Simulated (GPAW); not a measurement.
**Cl/Au(100) in an electric field**

Wanted: the out-of-plane polarisability of Cl/Au(100).

Program: GPAW 26.7.0. Level of theory: GPAW, PAW setups; slab in vacuum. Results are calculated unless marked as measured.

### 1. The starting structure

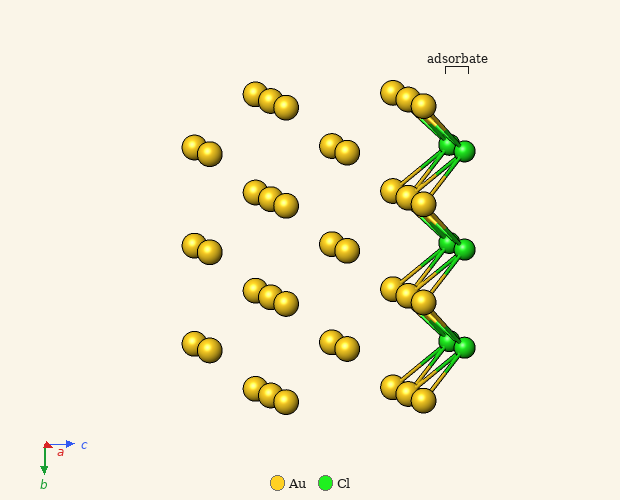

Start, viewed from the side, with the c axis across the page; gold yellow, chlorine green. 2×3×1 cells are drawn. Some periodic images of atoms are drawn too.

The cell holds 5 atoms: 4 Au and 1 Cl. Cell: a = 2.885 Å, b = 2.885 Å, c = 25.563 Å, α = 90.0°, β = 90.0°, γ = 90.0°. Vacuum lies along c.

### 2. Relaxing the atoms

The atoms are relaxed first, since the surface dipole, and with it the work function, follows the positions of the outer layers. The lowest 2 atoms are held at bulk positions and keep their forces.

The input, run.py:

```python
import json
import numpy as np
from ase import Atoms
from ase.constraints import FixAtoms
from ase.optimize import BFGS
from gpaw import GPAW, PW

slab = Atoms(
    ['Au', 'Au', 'Au', 'Au', 'Cl'],
    positions=[
        [1.44250, 1.44250, 9.00000],
        [0.00000, 0.00000, 11.04000],
        [1.44250, 1.44250, 13.08000],
        [0.00000, 0.00000, 15.12000],
        [1.44250, 1.44250, 16.56340]],
    cell=[[2.885, 0.0, 0.0], [0.0, 2.885, 0.0], [0.0, 0.0, 25.5634]],
    pbc=[True, True, False])

slab.calc = GPAW(mode=PW(400), xc='PBE', kpts={'size': (11, 11, 1), 'gamma': True},
                 occupations={'name': 'fermi-dirac', 'width': 0.1}, nbands='140%',
                 convergence={'density': 0.0001}, maxiter=200,
                 poissonsolver={'dipolelayer': 'xy'},
                 symmetry={'tolerance': 1e-3, 'extra_ids': [1, 1, 0, 0, 0]}, txt='slab.txt')
result = {}
slab.set_constraint(FixAtoms([0, 1]))
path = []
opt = BFGS(slab, maxstep=0.2)
opt.attach(lambda: path.append((slab.get_potential_energy(), slab.positions.tolist(), slab.get_forces().tolist())))
result['relaxed'] = bool(opt.run(fmax=0.05, steps=30))
result['path'] = path
energy = slab.get_potential_energy()
fermi = slab.calc.get_fermi_level()
v = slab.calc.get_electrostatic_potential().mean((0, 1)) - fermi
n = slab.calc.get_pseudo_density().mean((0, 1))
L = slab.cell[2, 2]
z = np.arange(len(v)) * L / len(v)
low, high = slab.positions[:, 2].min(), slab.positions[:, 2].max()
below, above = np.interp([low - 6.8, high + 6.8], z, v)
slopes = [np.interp(x, z, np.gradient(v, z)) for x in (low - 6.8, high + 6.8)]
eps = np.array([[slab.calc.get_eigenvalues(k, s) for k in range(len(slab.calc.get_ibz_k_points()))]
                for s in range(slab.calc.get_number_of_spins())]) - fermi
top, bottom = eps[eps < 0].max(), eps[eps > 0].min()
dipole = slab.get_dipole_moment()[2]
print(f'energy {energy:.4f} eV, Fermi level {fermi:.4f} eV, dipole {dipole:.5f} e A')
print(f'potential 6.8 A off the faces, from the Fermi level: lower {below:.4f} eV, upper {above:.4f} eV')
print(f'slope of the potential there: lower {slopes[0]:.5f}, upper {slopes[1]:.5f} eV/A')
print(f'nearest levels on the mesh: {top:.4f} and {bottom:.4f} eV')
print('magnetic moment', round(slab.get_magnetic_moment(), 3))
result.update(energy=energy, fermi=fermi, dipole=dipole, below=below, above=above, slopes=slopes, edges=[top, bottom],
              z=z.tolist(), v=v.tolist(), n=n.tolist(), positions=slab.positions.tolist(),
              forces=slab.get_forces(apply_constraint=False).tolist(), moments=slab.get_magnetic_moments().tolist())
json.dump(result, open('result.json', 'w'))
```

Run with:

```
$ OMP_NUM_THREADS=1 OPENBLAS_NUM_THREADS=1 python run.py
```

Output:

```text
Step          Energy          fmax
BFGS:    0      -12.286757        3.739158
BFGS:    1      -12.566316        2.865835
BFGS:    2      -12.938653        1.090459
BFGS:    3      -12.991679        0.719387
BFGS:    4      -13.040503        0.854592
BFGS:    5      -13.066734        0.762644
BFGS:    6      -13.088719        0.575975
BFGS:    7      -13.114336        0.843718
BFGS:    8      -13.153461        1.032098
BFGS:    9      -13.192223        0.964836
BFGS:   10      -13.221584        0.734081
BFGS:   11      -13.245888        0.438133
BFGS:   12      -13.263034        0.228953
BFGS:   13      -13.267840        0.062160
BFGS:   14      -13.268596        0.036917
energy -13.2314 eV, Fermi level 0.0918 eV, dipole -0.07011 e A
potential 6.8 A off the faces, from the Fermi level: lower 5.0566 eV, upper 6.5602 eV
slope of the potential there: lower 0.00014, upper -0.00007 eV/A
nearest levels on the mesh: -0.0221 and 0.0153 eV
magnetic moment 0.0
```

Run time: 11 min. Hardware: 1 thread of Intel Xeon Platinum 8488C (Sapphire Rapids), shared host; peak memory 0.23 GiB.

The steps of the relaxation:

```tsv
step	energy less that of the first step (eV)	largest force (eV/Å)
1	0.0000	3.7392
2	-0.2800	2.8658
3	-0.6535	1.0905
4	-0.7063	0.7194
5	-0.7537	0.8546
6	-0.7788	0.7626
7	-0.7999	0.5760
8	-0.8250	0.8437
9	-0.8640	1.0321
10	-0.9030	0.9648
11	-0.9325	0.7341
12	-0.9564	0.4381
13	-0.9726	0.2290
14	-0.9766	0.0622
15	-0.9771	0.0369
```

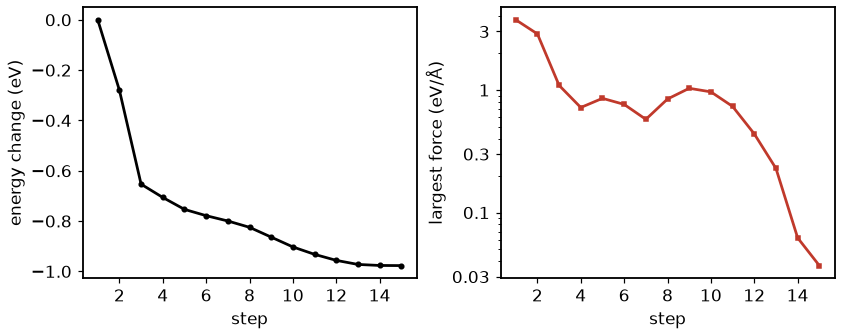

Energy and largest force along the relaxation.

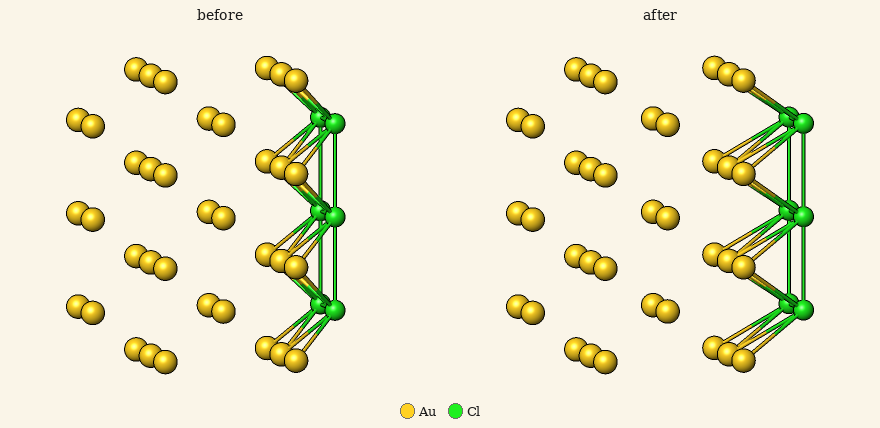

Before and after, at one scale.

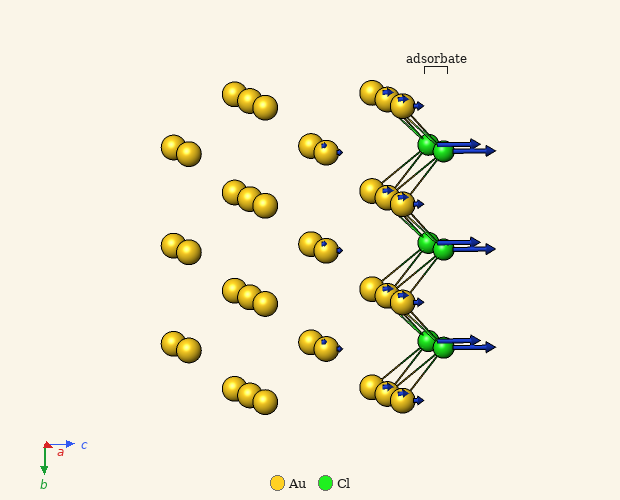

Displacements in the relaxation, exaggerated; the longest in the cell stands for 0.89 Å. 2×3×1 cells are drawn. Some periodic images of atoms are drawn too.

The atoms that moved most (Å):

```tsv
atom	dx	dy	dz	length
Cl5	0.000	0.000	0.889	0.889
Au4	0.000	0.000	0.233	0.233
Au3	0.000	0.000	0.131	0.131
```

The relaxed structure:

```
Au Cl
1.0
     2.88500    0.00000    0.00000
     0.00000    2.88500    0.00000
     0.00000    0.00000   25.56340
Au Cl
4 1
Direct
  0.50000 0.50000 0.35207
  0.00000 0.00000 0.43187
  0.50000 0.50000 0.51681
  0.00000 0.00000 0.60057
  0.50000 0.50000 0.68272
```

This step gave:

| Quantity | Value |
| --- | --- |
| dipole along the normal | -0.07011 e·Å |
| levels nearest the Fermi level on the mesh | -0.02205, 0.01532 eV from the Fermi level |
| upper work function | 6.560 eV |
| lower work function | 5.057 eV |

The electrostatic potential energy of an electron (without an applied field's), less the Fermi level, planar mean oscillates, so the rows of the table below give means over windows of 2.13 Å about each position, cut where the curve ends. Its maxima inside the range that stand out by 2 % of the span (Å: eV): 10.0: -1.36, 12.1: -0.311, 14.3: -0.336, 16.5: 1.32. Its minima: 9.1: -19.3, 11.1: -19.7, 13.2: -19.7, 15.3: -19.5, 17.5: -18.6.

Electrostatic potential energy of an electron (without an applied field's), less the Fermi level, planar mean against z; means over each step:

```tsv
z (Å)	electrostatic potential energy of an electron (without an applied field's), less the Fermi level, planar mean (eV)
1.06	5.12
3.19	5.06
5.32	5.05
7.46	2.54
9.58	-9.65
11.71	-8.94
13.84	-9.00
15.97	-7.89
18.11	-2.99
20.23	6.54
22.36	6.56
24.50	6.52
```

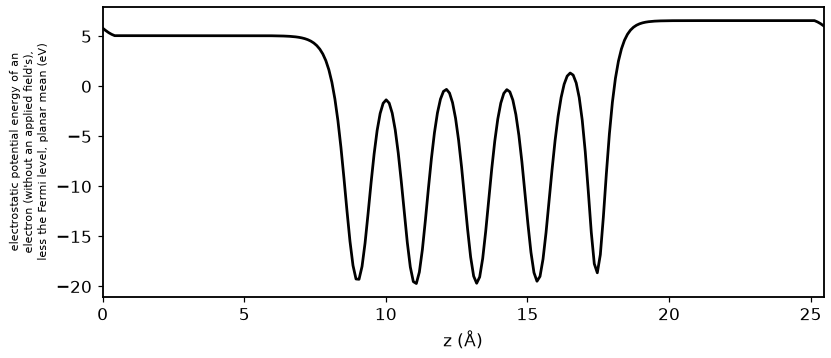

Electrostatic potential energy of an electron (without an applied field's), less the Fermi level, planar mean against z.

The pseudo valence density, planar mean oscillates, so the rows of the table below give means over windows of 2.13 Å about each position, cut where the curve ends. Its maxima inside the range that stand out by 2 % of the span (Å: e/Å³): 8.9: 1.10, 11.1: 1.11, 13.2: 1.12, 15.3: 1.11, 17.3: 0.553, 17.7: 0.546. Its minima: 10.0: 0.335, 12.1: 0.279, 14.3: 0.292, 16.4: 0.246, 17.5: 0.508.

Pseudo valence density, planar mean against z; means over each step:

```tsv
z (Å)	pseudo valence density, planar mean (e/Å³)
3.19	0
5.32	2.7e-4
7.46	0.113
9.58	0.644
11.71	0.608
13.84	0.617
15.97	0.591
18.11	0.302
20.23	0.00144
22.36	1.3e-6
```

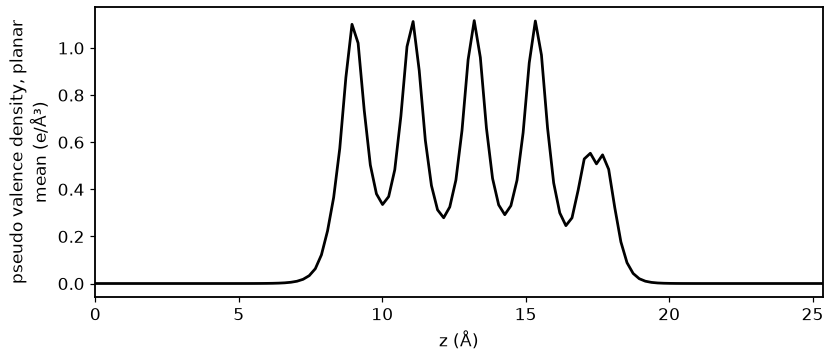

Pseudo valence density, planar mean against z.

The relaxation lowered the energy of the cell by 0.977 eV (energies extrapolated to zero smearing; the optimiser's log prints free energies). The largest force left on a free atom is 0.037 eV/Å.

### 3. The slab's potential

The work function is the vacuum plateau of the electrostatic potential less the Fermi level; a dipole layer lets the two faces have plateaus of their own.

Changes to run.py since step 2:

```diff
@@ -3,4 +3,2 @@
 from ase import Atoms
-from ase.constraints import FixAtoms
-from ase.optimize import BFGS
 from gpaw import GPAW, PW
@@ -12,5 +10,5 @@
         [0.00000, 0.00000, 11.04000],
-        [1.44250, 1.44250, 13.08000],
-        [0.00000, 0.00000, 15.12000],
-        [1.44250, 1.44250, 16.56340]],
+        [1.44250, 1.44250, 13.21145],
+        [0.00000, 0.00000, 15.35266],
+        [1.44250, 1.44250, 17.45264]],
     cell=[[2.885, 0.0, 0.0], [0.0, 2.885, 0.0], [0.0, 0.0, 25.5634]],
@@ -20,12 +18,6 @@
                  occupations={'name': 'fermi-dirac', 'width': 0.1}, nbands='140%',
-                 convergence={'density': 0.0001}, maxiter=200,
+                 convergence={'density': 1e-05}, maxiter=200,
                  poissonsolver={'dipolelayer': 'xy'},
-                 symmetry={'tolerance': 1e-3, 'extra_ids': [1, 1, 0, 0, 0]}, txt='slab.txt')
+                 symmetry={'tolerance': 1e-3}, txt='slab.txt')
 result = {}
-slab.set_constraint(FixAtoms([0, 1]))
-path = []
-opt = BFGS(slab, maxstep=0.2)
-opt.attach(lambda: path.append((slab.get_potential_energy(), slab.positions.tolist(), slab.get_forces().tolist())))
-result['relaxed'] = bool(opt.run(fmax=0.05, steps=30))
-result['path'] = path
 energy = slab.get_potential_energy()
```

Output:

```text
energy -13.2314 eV, Fermi level 0.0923 eV, dipole -0.06946 e A
potential 6.8 A off the faces, from the Fermi level: lower 5.0557 eV, upper 6.5607 eV
slope of the potential there: lower 0.00003, upper -0.00001 eV/A
nearest levels on the mesh: -0.0216 and 0.0158 eV
magnetic moment 0.0
```

The job ended after 55 s (1 thread; peak memory 0.23 GiB).

Numbers from this step:

```
dipole along the normal                    : -0.06946 e·Å
levels nearest the Fermi level on the mesh : -0.02157, 0.01581 eV from the Fermi level
upper work function                        : 6.561 eV
lower work function                        : 5.056 eV
```

The electrostatic potential energy of an electron (without an applied field's), less the Fermi level, planar mean oscillates, so the rows of the table below give means over windows of 2.13 Å about each position, cut where the curve ends. Its maxima inside the range that stand out by 2 % of the span (Å: eV): 10.0: -1.36, 12.1: -0.311, 14.3: -0.337, 16.5: 1.32. Its minima: 9.1: -19.3, 11.1: -19.7, 13.2: -19.7, 15.3: -19.5, 17.5: -18.6.

Table of electrostatic potential energy of an electron (without an applied field's), less the Fermi level, planar mean by z; means over each step:

(Unchanged from step 2.)

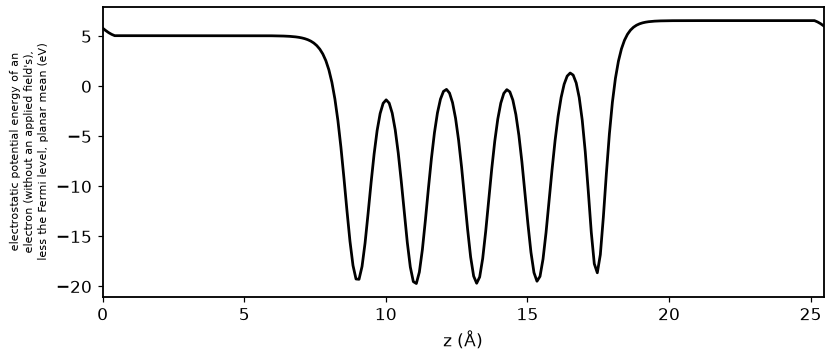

Electrostatic potential energy of an electron (without an applied field's), less the Fermi level, planar mean, plotted against z.

The pseudo valence density, planar mean oscillates, so the rows of the table below give means over windows of 2.13 Å about each position, cut where the curve ends. Its maxima inside the range that stand out by 2 % of the span (Å: e/Å³): 8.9: 1.10, 11.1: 1.11, 13.2: 1.12, 15.3: 1.11, 17.3: 0.553, 17.7: 0.546. Its minima: 10.0: 0.335, 12.1: 0.279, 14.3: 0.292, 16.4: 0.246, 17.5: 0.508.

Table of pseudo valence density, planar mean by z; means over each step:

```tsv
z (Å)	pseudo valence density, planar mean (e/Å³)
3.19	0
5.32	2.7e-4
7.46	0.113
9.58	0.644
11.71	0.608
13.84	0.617
15.97	0.591
18.11	0.302
20.23	0.00143
22.36	1.3e-6
```

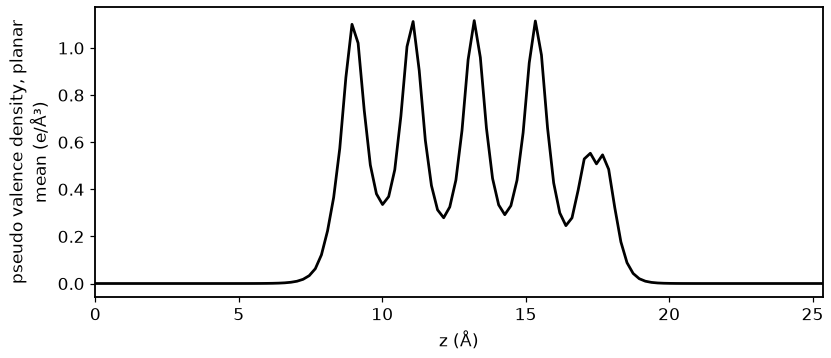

Pseudo valence density, planar mean, plotted against z.

Force by atom:

```tsv
atom	x (eV/Å)	y (eV/Å)	z (eV/Å)	size
Au1	0.000	0.000	-0.408	0.408
Au2	0.000	0.000	0.430	0.430
Au3	0.000	0.000	-0.036	0.036
Au4	0.000	0.000	-0.016	0.016
Cl5	0.000	0.000	0.029	0.029
```

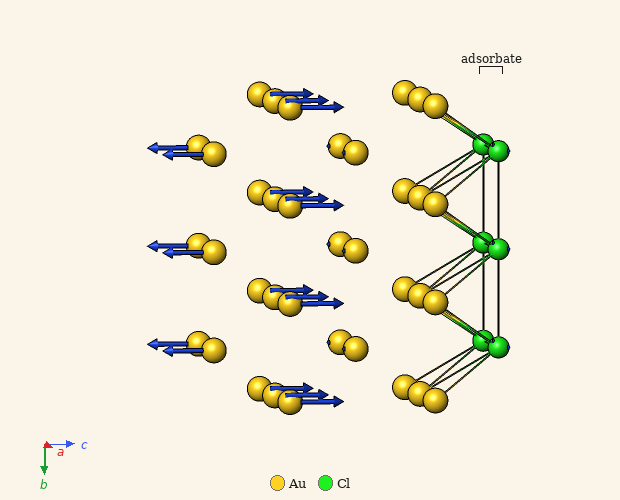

Force as arrows, the longest 0.430 eV/Å. 2×3×1 cells are drawn. Some periodic images of atoms are drawn too.

The potential is flat to 3.4e-5 eV/Å where it is read, so the vacuum is wide enough.

### 4. Field on

A uniform field along the normal polarises the slab; the atoms stay fixed, so this is the electronic response alone.

Changes to run.py since step 3:

```diff
@@ -4,2 +4,3 @@
 from gpaw import GPAW, PW
+from gpaw.external import ConstantElectricField
 
@@ -20,2 +21,3 @@
                  poissonsolver={'dipolelayer': 'xy'},
+                 external=ConstantElectricField(-0.2, [0, 0, 1]),
                  symmetry={'tolerance': 1e-3}, txt='slab.txt')
```

Output:

```text
energy -13.2553 eV, Fermi level 0.0687 eV, dipole -0.16849 e A
potential 6.8 A off the faces, from the Fermi level: lower 4.0168 eV, upper 7.6799 eV
slope of the potential there: lower 0.00005, upper -0.00004 eV/A
nearest levels on the mesh: -0.0270 and 0.0104 eV
magnetic moment 0.0
```

It took 2.3 min on 1 thread; peak memory 0.39 GiB.

This step gave:

```
dipole along the normal                                         : -0.1685 e·Å
levels nearest the Fermi level on the mesh                      : -0.02699, 0.01041 eV from the Fermi level
potential below the slab, the applied field's own ramp left out : 4.017 eV from the Fermi level
potential above the slab, the applied field's own ramp left out : 7.680 eV from the Fermi level
```

The electrostatic potential energy of an electron (without an applied field's), less the Fermi level, planar mean oscillates, so the rows of the table below give means over windows of 2.18 Å about each position, cut where the curve ends. Its maxima inside the range that stand out by 2 % of the span (Å: eV): 10.0: -1.90, 12.1: -0.438, 14.3: -0.0385, 16.5: 2.06, 22.7: 7.68. Its minima: 9.1: -20.0, 11.1: -20.0, 13.2: -19.6, 15.3: -19.0, 17.5: -17.7.

The electrostatic potential energy of an electron (without an applied field's), less the Fermi level, planar mean by z; means over each step:

```tsv
z (Å)	electrostatic potential energy of an electron (without an applied field's), less the Fermi level, planar mean (eV)
1.09	4.17
3.27	4.02
5.45	4.01
7.63	0.0487
9.81	-10.7
11.99	-9.17
14.17	-8.87
16.35	-7.02
18.53	1.95
20.71	7.67
22.89	7.68
25.07	7.56
```

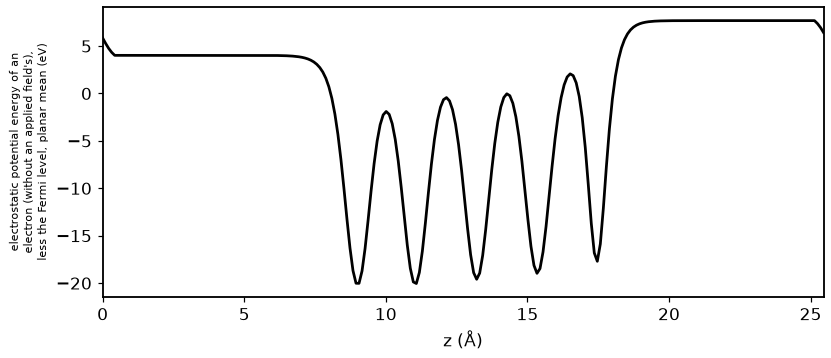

Electrostatic potential energy of an electron (without an applied field's), less the Fermi level, planar mean against z.

Force by atom:

```tsv
atom	x (eV/Å)	y (eV/Å)	z (eV/Å)	size
Au1	0.000	0.000	-0.404	0.404
Au2	0.000	0.000	0.426	0.426
Au3	0.000	0.000	-0.035	0.035
Au4	0.000	0.000	-0.023	0.023
Cl5	0.000	0.000	0.038	0.038
```

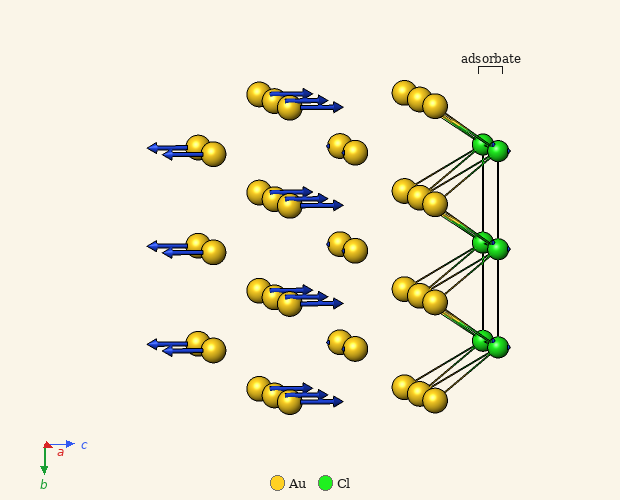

Force as arrows, the longest 0.426 eV/Å. 2×3×1 cells are drawn. Some periodic images of atoms are drawn too.

The dipole is now -0.168 e Å, against -0.069 in the run without a field.

(Continued in part 2 of 2.)

[Logs are printed without paths, hosts, clocks, repeated set-up lines and the standing remarks that a program may print on its own settings, such as how far it seeks lower states.]

[Hosts, paths, dates, database ids (printed as entryN), source tags and the programs' standing remarks are cut or masked in the printed files.]
